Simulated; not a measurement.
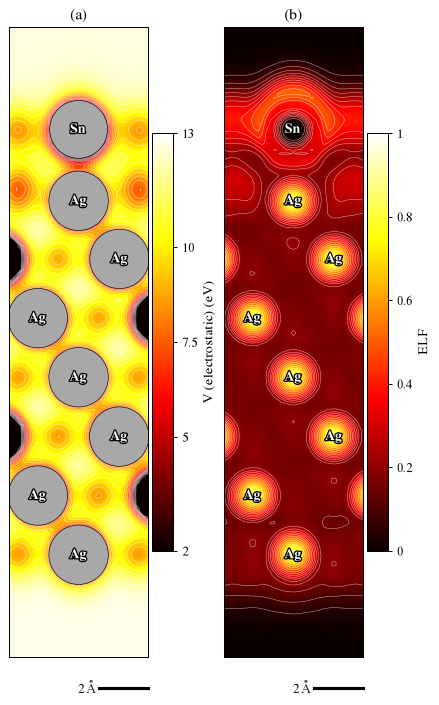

*Ag$_{20}$Sn$_{3}$ (slab). (a) electrostatic potential (local pseudopotential plus Hartree) felt by an electron; (b) electron localisation function on the (100) plane of the calculation cell, a cut from vacuum to vacuum. Grey discs cover the atomic cores in the potential map.*

The calculation used DFT PBE, scalar-relativistic, plane waves, PAW.

Q: What does the map show?

A: The section cuts through Ag and Sn sites.
Ag–Sn (2.93 Å): the ELF is about 0.30 at the midpoint (no localised pair shows between them).
Ag–Ag (2.91 Å): the ELF is about 0.15 at the midpoint; no localised pair shows between them.
Ag–Ag (2.94 Å): the ELF is about 0.15 at the midpoint (no shared electron pair shows on this line).
The features right at Ag lie inside the PAW spheres, where the map follows smoothed inner orbitals and isn't to be read closely.
Outside the cores the potential energy rises away from the atoms and is highest in the vacuum; its zero is arbitrary.

Run time: the PBE relaxation behind this (23 atoms in its input) took 2.9 min on 8 threads of Intel Xeon Platinum 8375C (Ice Lake), with a peak memory of 7.6 GiB. The host was shared with other jobs. The program was a development build.
